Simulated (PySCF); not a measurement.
## C7H10O: NMR shielding calculation

System: C7H10O, SMILES O[C@H]1[C@@H]2C=C[C@H]1CC2.
Method: GIAO wB97X-D/pcSseg-1 NMR shielding, non-relativistic, IEF-PCM dichloromethane (PySCF 2.14.0).

The geometry comes from this level: GFN2-xTB. Figures and captions count atoms from 1; the log counts them from 0 in places.

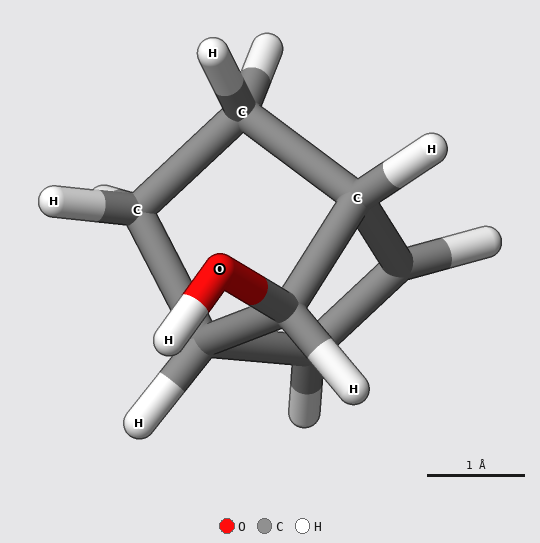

The structure as given in the input (stick view, seen at a tilt).

**Input**
```
{"job": {"xc": "wB97X-D", "basis": "pcSseg-1", "solvent": "dichloromethane", "kind": "nmr", "pop": false}, "charge": 0, "multiplicity": 1}
O     -0.048387    -0.860612     2.033174
C      0.662609    -0.251277     0.991737
C      0.021820     1.068043     0.530464
C      0.853861     1.342936    -0.690464
C      1.154838     0.174460    -1.244094
C      0.530977    -0.902547    -0.402033
C     -0.995979    -0.796071    -0.621310
C     -1.345008     0.560183     0.015973
H      0.326959    -1.732181     2.193963
H      1.718082    -0.111826     1.271891
H     -0.043594     1.861299     1.269055
H      1.086233     2.328498    -1.050471
H      1.690598    -0.011059    -2.157360
H      0.934741    -1.906163    -0.523284
H     -1.503077    -1.611042    -0.106488
H     -1.246322    -0.840603    -1.680154
H     -1.780406     1.258639    -0.696913
H     -2.026703     0.435640     0.854656
```

The first line tells a small driver script what to run in PySCF; the rest is the geometry in Å.

Run on 1 CPU thread, shared host.

Launched with:
```bash
OMP_NUM_THREADS=1 python <driver script> task.json out
```

**Log**
```
coarse grid: 14888 points
cycle   1  E = -347.6602192469  dE =  1.771e+00  |g| = 6.190e-01  |ddm| = 3.779e+00
cycle   2  E = -347.6681671261  dE = -7.948e-03  |g| = 6.409e-01  |ddm| = 9.682e-01
cycle   3  E = -347.7353247961  dE = -6.716e-02  |g| = 5.111e-02  |ddm| = 5.038e-01
cycle   4  E = -347.7358360088  dE = -5.112e-04  |g| = 2.372e-02  |ddm| = 6.692e-02
cycle   5  E = -347.7359703331  dE = -1.343e-04  |g| = 5.370e-03  |ddm| = 3.013e-02
cycle   6  E = -347.7359782832  dE = -7.950e-06  |g| = 1.104e-03  |ddm| = 7.419e-03
final grid: 143384 points
cycle   7  E = -347.7982385026  dE = -2.575e-04  |g| = 5.134e-03  |ddm| = 7.098e-02
cycle   8  E = -347.7982430404  dE = -4.538e-06  |g| = 4.456e-03  |ddm| = 1.413e-02
cycle   9  E = -347.7982469764  dE = -3.936e-06  |g| = 6.964e-04  |ddm| = 4.092e-03
cycle  10  E = -347.7982471441  dE = -1.677e-07  |g| = 3.453e-04  |ddm| = 1.743e-03
cycle  11  E = -347.7982471679  dE = -2.379e-08  |g| = 6.462e-05  |ddm| = 3.678e-04
cycle  12  E = -347.7982471699  dE = -1.998e-09  |g| = 1.683e-05  |ddm| = 1.900e-04
cycle  13  E = -347.7982471700  dE = -9.868e-11  |g| = 6.173e-06  |ddm| = 3.228e-05
```

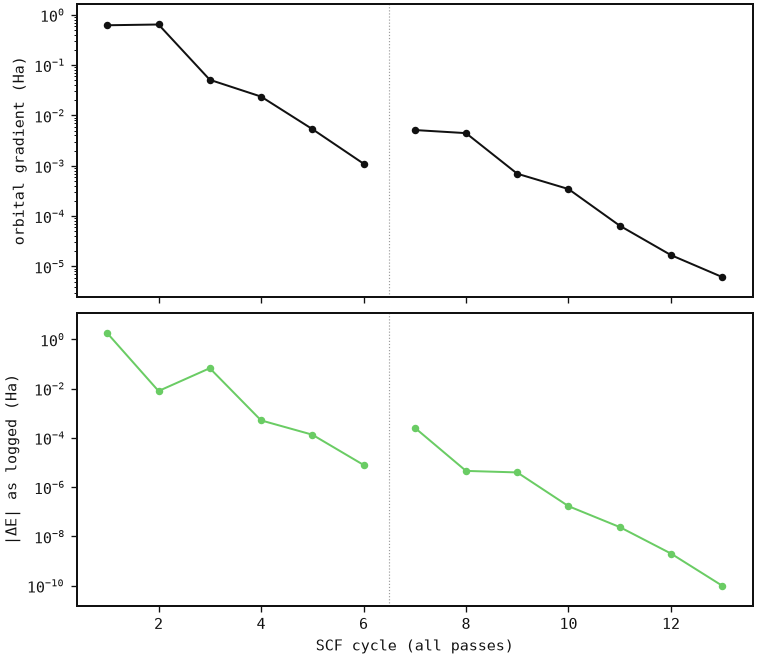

Convergence of the self-consistent field: orbital gradient and size of the energy change against the SCF cycle. The dotted line marks the change from a coarse to the final integration grid. The first 6 cycles use a coarse grid, the final grid takes over at cycle 7, and the field converges after 13 cycles in all.

```
converged SCF energy = -347.7982471700

GIAO shielding tensors (ppm)
atom      isotropic    diamagn.    paramagn.     s11        s22        s33       span
  0 O      285.240     389.884    -104.644    249.882    274.211    331.626     81.744
  1 C       99.451     242.274    -142.823     62.697     89.571    146.084     83.387
  2 C      139.309     247.268    -107.959    130.758    133.544    153.624     22.866
  3 C       42.320     254.497    -212.176    -67.072     38.435    155.598    222.669
  4 C       42.782     254.551    -211.770    -66.158     39.644    154.858    221.017
  5 C      136.888     248.356    -111.468    127.604    129.630    153.431     25.828
  6 C      162.829     245.836     -83.007    146.756    165.659    176.072     29.317
  7 C      162.703     245.805     -83.102    145.720    165.989    176.398     30.678
  8 H       30.234      31.068      -0.834     21.039     25.493     44.169     23.129
  9 H       28.101      30.998      -2.896     22.863     29.039     32.402      9.538
 10 H       29.298      31.249      -1.951     25.568     26.155     36.172     10.604
 11 H       25.410      31.350      -5.940     24.203     25.346     26.680      2.477
 12 H       25.499      31.504      -6.005     24.279     25.388     26.829      2.550
 13 H       29.366      32.069      -2.703     25.797     26.340     35.962     10.166
 14 H       29.820      29.888      -0.068     26.080     26.411     36.970     10.891
 15 H       30.778      29.538       1.240     25.730     27.467     39.137     13.407
 16 H       30.779      29.394       1.385     25.696     27.468     39.175     13.479
 17 H       29.787      29.595       0.192     26.009     26.340     37.013     11.005
```

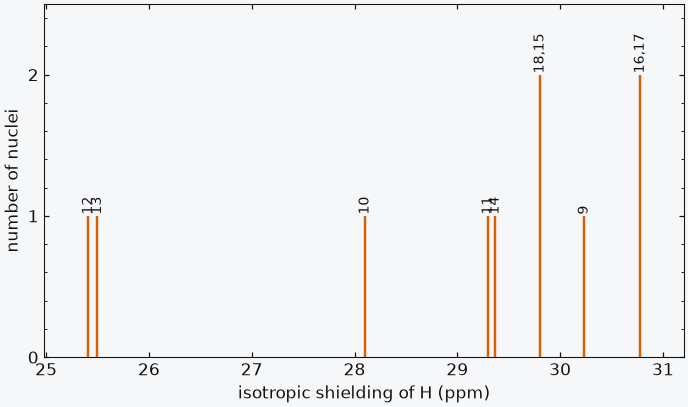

Isotropic shieldings of the hydrogen nuclei in this fixed geometry, labelled by atom number; shielding grows to the right, so chemical shift grows to the left. The least shielded is H12 (25.4 ppm), the most shielded H17 (30.8 ppm).

**Summary**

- outcome: converged
- total energy: −347.798247 hartree
- HOMO: −8.87 eV
- LUMO: 2.30 eV
- dipole moment: 1.67 D
- isotropic shielding, O: 285.2 ppm
- isotropic shielding, C: 42.3 to 162.8 ppm
- isotropic shielding, H: 25.4 to 30.8 ppm
- wall time: 43 s
- peak memory: 1.1 GiB

Hardware used: one thread of Arm Neoverse V1. The machine was shared with other jobs.
